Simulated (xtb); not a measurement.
Property calculation of CH5AlBrN

CH5AlBrN, computed with GFN1-xTB, GBSA solvent methanol (xtb 6.7.1).

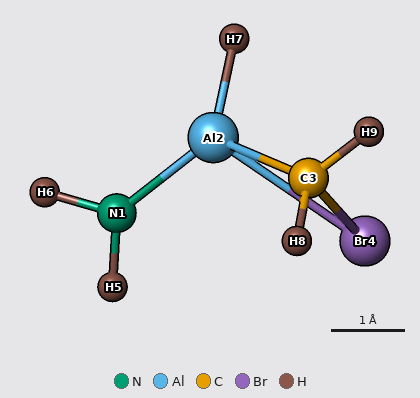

**Figure 1.** The input geometry (ball-and-stick view, seen at a tilt; atoms are numbered from 1 in the order of the input). Sticks mark near contacts. Bond lengths as drawn: Al–Br 2.53 Å, Al–C 1.99 Å, Al–H 1.54 Å, Al–N 1.77 Å, Br–C 2.03 Å, C–H 1.11 Å and H–N 1.05 Å.

### Input (struc.tmol)
```
$coord
     -0.974807662484      2.879662934463     -1.440194294648  n
      1.153069307272      0.686735922320     -0.092993422593  al
      0.039153235576     -2.218534690858      2.013178152895  c
     -0.444208471485     -3.587533553761     -1.528087346430  br
     -2.679147874831      2.695055589349     -2.454240230383  h
     -0.757995604753      4.847695530241     -1.553895336114  h
      3.998301431744      0.777140420122     -0.684626987965  h
     -1.874430681373     -2.374514574911      2.843244132589  h
      1.334418764548     -3.604325660104      2.912447792999  h
$end
```

### File xcontrol
```
$chrg 0
$spin 0
$end
```

Launched with:
```bash
xtb struc.tmol --input xcontrol --vfukui --gfn 1 --molden --gbsa methanol | tee struc.out
```

### The program's output
```
* xtb version 6.7.1
   ID    Z sym.   atoms
    1    7 n      1
    2   13 al     2
    3    6 c      3
    4   35 br     4
    5    1 h      5-9

           -------------------------------------------------
          |                Calculation Setup                |
           -------------------------------------------------

          program call               : xtb struc.tmol --input xcontrol --vfukui --gfn 1 --molden --gbsa methanol
          coordinate file            : struc.tmol
          omp threads                :                     1

           -------------------------------------------------
          |                 G F N 1 - x T B                 |
           -------------------------------------------------

      * Hamiltonian:
        H0-scaling (s, p, d)           1.850000    2.250000    2.000000
        zeta-weighting                 0.000000
      * Dispersion:
        s8                             2.400000
        a1                             0.630000
        a2                             5.000000
        s9                             0.000000
      * Repulsion:
        kExp                           1.500000
        rExp                           1.000000
      * Coulomb:
        alpha                          2.000000
        third order                    atomic
        anisotropic                    false
      * Halogen bond correction:
        rad-scale                      1.300000
        damping                        0.440000

      * Solvation model:               GBSA
        Solvent                        methanol
        Parameter file                 internal GFN1-xTB/GBSA
        Dielectric constant                3.3600E+01
        Reference state                gsolv [1 M gas/solution]
        Free energy shift                  2.3782E-03 Eh       1.4924E+00 kcal/mol
        Temperature                        2.9815E+02 K
        Density                            7.9200E-01 kg/L
        Solvent mass                       3.2040E+01 g/mol
        Interaction kernel             Still
        Born radius scaling (c1)           1.6509E+00
        Born radii integrator          GBOBC
        Born offset                        7.8003E-02 a0       1.4740E-01 AA
        H-bond correction              true
        Ion screening                  false
        Surface tension                    1.0000E-05 Eh       1.5569E+01 dyn/cm
        Grid points                               230 per atom

          ...................................................
          :                      SETUP                      :
          :.................................................:
          :  # basis functions                  38          :
          :  # atomic orbitals                  36          :
          :  # shells                           20          :
          :  # electrons                        24          :
          :  # halogen bonds                     1          :
          :  max. iterations                   250          :
          :  Hamiltonian                  GFN1-xTB          :
          :  restarted?                      false          :
          :  GBSA solvation                   true          :
          :  PC potential                    false          :
          :  electronic temp.          300.0000000     K    :
          :  accuracy                    1.0000000          :
          :  -> integral cutoff          0.2500000E+02      :
          :  -> integral neglect         0.1000000E-07      :
          :  -> SCF convergence          0.1000000E-05 Eh   :
          :  -> wf. convergence          0.2000000E-04 e    :
          :  Broyden damping             0.4000000          :
          :  net charge                          0          :
          :  unpaired electrons                  0          :
          ...................................................

 iter      E             dE          RMSdq      gap      omega  full diag
   1    -13.2098934 -0.132099E+02  0.675E+00    4.18       0.0  T
   2    -13.2545866 -0.446932E-01  0.370E+00    2.87       1.0  T
   3    -13.2439272  0.106594E-01  0.210E+00    3.46       1.0  T
   4    -13.2654064 -0.214792E-01  0.199E-01    3.14       1.0  T
   5    -13.2655209 -0.114476E-03  0.572E-02    3.13       1.0  T
   6    -13.2655294 -0.849342E-05  0.721E-03    3.13       4.6  T
   7    -13.2655295 -0.897173E-07  0.309E-03    3.13      10.8  T
   8    -13.2655295 -0.130286E-07  0.750E-04    3.13      44.5  T
   9    -13.2655295 -0.118088E-08  0.626E-05    3.13     532.6  T
  10    -13.2655295 -0.134808E-10  0.362E-05    3.13     920.3  T

   *** convergence criteria satisfied after 10 iterations ***

         #    Occupation            Energy/Eh            Energy/eV
      -------------------------------------------------------------
         1        2.0000           -0.7410311             -20.1645
       ...           ...                  ...                  ...
         6        2.0000           -0.5099295             -13.8759
         7        2.0000           -0.4959083             -13.4944
         8        2.0000           -0.4707568             -12.8099
         9        2.0000           -0.4567452             -12.4287
        10        2.0000           -0.4496051             -12.2344
        11        2.0000           -0.4200833             -11.4310
        12        2.0000           -0.3801580             -10.3446 (HOMO)
        13                         -0.2652080              -7.2167 (LUMO)
        14                         -0.1967063              -5.3527
        15                         -0.1308255              -3.5599
        16                         -0.1203046              -3.2737
        17                         -0.1095074              -2.9798
       ...                                ...                  ...
        36                          1.2197741              33.1917
      -------------------------------------------------------------
                  HL-Gap            0.1149501 Eh            3.1280 eV
             Fermi-level           -0.3226830 Eh           -8.7807 eV

 SCC (total)                   0 d,  0 h,  0 min,  0.007 sec
 SCC setup                      ...        0 min,  0.000 sec (  2.708%)
 Dispersion                     ...        0 min,  0.000 sec (  0.302%)
 classical contributions        ...        0 min,  0.000 sec (  0.145%)
 integral evaluation            ...        0 min,  0.002 sec ( 22.648%)
 iterations                     ...        0 min,  0.003 sec ( 34.748%)
 molecular gradient             ...        0 min,  0.003 sec ( 38.013%)
 printout                       ...        0 min,  0.000 sec (  1.271%)

         :::::::::::::::::::::::::::::::::::::::::::::::::::::
         ::                     SUMMARY                     ::
         :::::::::::::::::::::::::::::::::::::::::::::::::::::
         :: total energy             -13.183371791818 Eh    ::
         :: w/o Gsasa/hb/shift       -13.172857023759 Eh    ::
         :: gradient norm              0.080824220109 Eh/a0 ::
         :: HOMO-LUMO gap              3.127950733291 eV    ::
         ::.................................................::
         :: SCC energy               -13.265529476614 Eh    ::
         :: -> electrostatic           0.030412838014 Eh    ::
         :: -> Gsolv                  -0.012798109289 Eh    ::
         ::    -> Gelec               -0.002283341230 Eh    ::
         ::    -> Gsasa               -0.009501627338 Eh    ::
         ::    -> Ghb                 -0.003391367508 Eh    ::
         ::    -> Gshift               0.002378226786 Eh    ::
         :: repulsion energy           0.085039516905 Eh    ::
         :: dispersion energy         -0.002880187738 Eh    ::
         :: halogen bond corr.        -0.000001644372 Eh    ::
         :: add. restraining           0.000000000000 Eh    ::
         :: total charge               0.000000000000 e     ::
         :::::::::::::::::::::::::::::::::::::::::::::::::::::

Fukui index Calculation

Run single point for reduced species

 iter      E             dE          RMSdq      gap      omega  full diag
   1    -13.4130275 -0.134130E+02  0.177E+00    1.86       0.0  T
   2    -13.4520610 -0.390335E-01  0.124E+00    0.12       1.0  T
   3    -13.4633973 -0.113363E-01  0.566E-01    0.62       1.0  T
   4    -13.4649890 -0.159166E-02  0.400E-01    0.27       1.0  T
   5    -13.4657304 -0.741369E-03  0.829E-02    0.36       1.0  T
   6    -13.4657387 -0.833469E-05  0.203E-02    0.38       1.6  T
   7    -13.4657398 -0.107038E-05  0.882E-03    0.37       3.8  T
   8    -13.4657405 -0.765491E-06  0.179E-03    0.37      18.6  T
   9    -13.4657405 -0.278802E-08  0.689E-04    0.37      48.4  T
  10    -13.4657405 -0.220333E-08  0.614E-05    0.37     543.2  T
  11    -13.4657405  0.548006E-11  0.255E-05    0.37    1307.9  T
     SCC iter.                  ...        0 min,  0.002 sec
     gradient                   ...        0 min,  0.003 sec

Run single point for oxidized species

 iter      E             dE          RMSdq      gap      omega  full diag
   1    -12.7809704 -0.127810E+02  0.267E+00    3.13       0.0  T
   2    -12.7656708  0.152996E-01  0.244E+00    4.03       1.0  T
   3    -12.8286169 -0.629461E-01  0.869E-01    3.54       1.0  T
   4    -12.8324725 -0.385558E-02  0.399E-01    3.69       1.0  T
   5    -12.8314163  0.105611E-02  0.385E-01    3.61       1.0  T
   6    -12.8330554 -0.163903E-02  0.519E-02    3.65       1.0  T
   7    -12.8330374  0.179503E-04  0.591E-02    3.67       1.0  T
   8    -12.8330709 -0.334503E-04  0.235E-02    3.65       1.4  T
   9    -12.8330768 -0.589141E-05  0.887E-03    3.66       3.8  T
  10    -12.8330777 -0.900872E-06  0.111E-03    3.66      30.0  T
  11    -12.8330777 -0.107142E-07  0.485E-04    3.66      68.7  T
  12    -12.8330777 -0.296079E-08  0.248E-05    3.66    1342.1  T
  13    -12.8330777 -0.742695E-11  0.342E-06    3.66    9733.4  T
     SCC iter.                  ...        0 min,  0.003 sec
     gradient                   ...        0 min,  0.003 sec

Fukui functions:
     #        f(+)     f(-)     f(0)
     1n       0.013    0.211    0.112
     2al      0.253    0.177    0.215
     3c       0.165    0.103    0.134
     4br      0.216    0.090    0.153
     5h       0.042    0.071    0.056
     6h       0.044    0.072    0.058
     7h       0.063    0.121    0.092
     8h       0.102    0.076    0.089
     9h       0.102    0.080    0.091

           -------------------------------------------------
          |                Property Printout                |
           -------------------------------------------------

    * Orbital Energies and Occupations

         #    Occupation            Energy/Eh            Energy/eV
      -------------------------------------------------------------
         1        2.0000           -0.7410311             -20.1645
         2        2.0000           -0.7141127             -19.4320
         3        2.0000           -0.6100978             -16.6016
         4        2.0000           -0.5330222             -14.5043
         5        2.0000           -0.5266419             -14.3307
         6        2.0000           -0.5099295             -13.8759
         7        2.0000           -0.4959083             -13.4944
         8        2.0000           -0.4707568             -12.8099
         9        2.0000           -0.4567452             -12.4287
        10        2.0000           -0.4496051             -12.2344
        11        2.0000           -0.4200833             -11.4310
        12        2.0000           -0.3801580             -10.3446 (HOMO)
        13                         -0.2652080              -7.2167 (LUMO)
        14                         -0.1967063              -5.3527
        15                         -0.1308255              -3.5599
        16                         -0.1203046              -3.2737
        17                         -0.1095074              -2.9798
        18                         -0.1085127              -2.9528
        19                         -0.0956199              -2.6020
        20                         -0.0932380              -2.5371
        21                         -0.0766976              -2.0870
        22                         -0.0633453              -1.7237
        23                         -0.0405628              -1.1038
       ...                                ...                  ...
        36                          1.2197741              33.1917
      -------------------------------------------------------------
                  HL-Gap            0.1149501 Eh            3.1280 eV
             Fermi-level           -0.3226830 Eh           -8.7807 eV

  Mulliken/CM5 charges         n(s)   n(p)   n(d)
     1     -0.60661 -0.99644   1.456  4.151  0.000
     2      0.34561  0.23820   1.121  1.141  0.393
     3     -0.10184 -0.17509   1.113  2.989  0.000
     4     -0.01631  0.01981   1.920  5.085  0.011
     5      0.21190  0.38265   0.788  0.000  0.000
     6      0.20802  0.38141   0.792  0.000  0.000
     7     -0.12732 -0.04226   1.127  0.000  0.000
     8      0.04203  0.09509   0.958  0.000  0.000
     9      0.04452  0.09663   0.955  0.000  0.000

Wiberg/Mayer (AO) data.
largest (>0.10) Wiberg bond orders for each atom

 ---------------------------------------------------------------------------
     #   Z sym  total        # sym  WBO       # sym  WBO       # sym  WBO
 ---------------------------------------------------------------------------
     1   7      3.026 --     2      1.126     6      0.908     5      0.896
     2  13      3.460 --     1      1.126     7      0.861     3      0.799
                             4      0.545
     3   6      3.715 --     8      0.965     9      0.964     4      0.875
                             2      0.799
     4  35      1.449 --     3      0.875     2      0.545
     5   1      0.955 --     1      0.896
     6   1      0.957 --     1      0.908
     7   1      0.985 --     2      0.861
     8   1      1.006 --     3      0.965
     9   1      1.005 --     3      0.964
 ---------------------------------------------------------------------------

Topologies differ in total number of bonds
Writing topology from bond orders to xtbtopo.mol

MOs/occ written to file <molden.input>

 dipole moment from electron density (au)
     X       Y       Z
  -0.4554   0.4202   0.4170  total (Debye):    1.898

           -------------------------------------------------
          | TOTAL ENERGY              -13.183371791818 Eh   |
          | GRADIENT NORM               0.080824220109 Eh/α |
          | HOMO-LUMO GAP               3.127950733291 eV   |
           -------------------------------------------------

------------------------------------------------------------------------
------------------------------------------------------------------------
 total:
 *  cpu-time:     0 d,  0 h,  0 min,  0.029 sec
 * ratio c/w:     1.000 speedup
 SCF:
 *  cpu-time:     0 d,  0 h,  0 min,  0.007 sec
 * ratio c/w:     1.000 speedup
```

### Standard error
```
normal termination of xtb
```

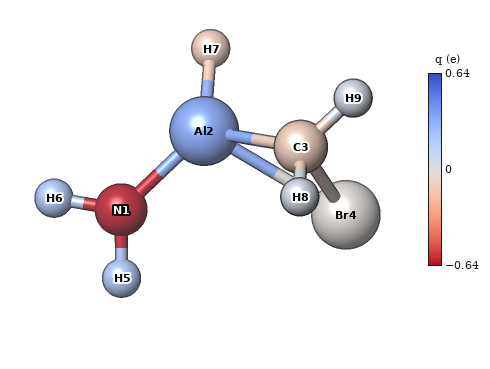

**Figure 2.** Mulliken charges, as the colour of each atom (ball-and-stick view, seen at a tilt; atoms are numbered from 1 in the order of the input). By element: N −0.61, Al +0.35, C −0.10, Br −0.02 and H −0.13 to +0.21 e.

### Summary

```json
{"quantity": "outcome", "value": "converged"}
{"quantity": "electrons treated", "value": "24"}
{"quantity": "total energy", "value": "−13.183372 hartree"}
{"quantity": "dispersion energy", "value": "−0.002880 hartree"}
{"quantity": "solvation energy", "value": "−0.012798 hartree"}
{"quantity": "basis functions", "value": "38"}
{"quantity": "HOMO", "value": "−10.34 eV"}
{"quantity": "LUMO", "value": "−7.22 eV"}
{"quantity": "dipole moment", "value": "1.90 D"}
{"quantity": "hardware", "value": "1 thread of Arm Neoverse V1, 24 GiB of memory available, shared host"}
{"quantity": "peak memory", "value": "0.072 GiB"}
```
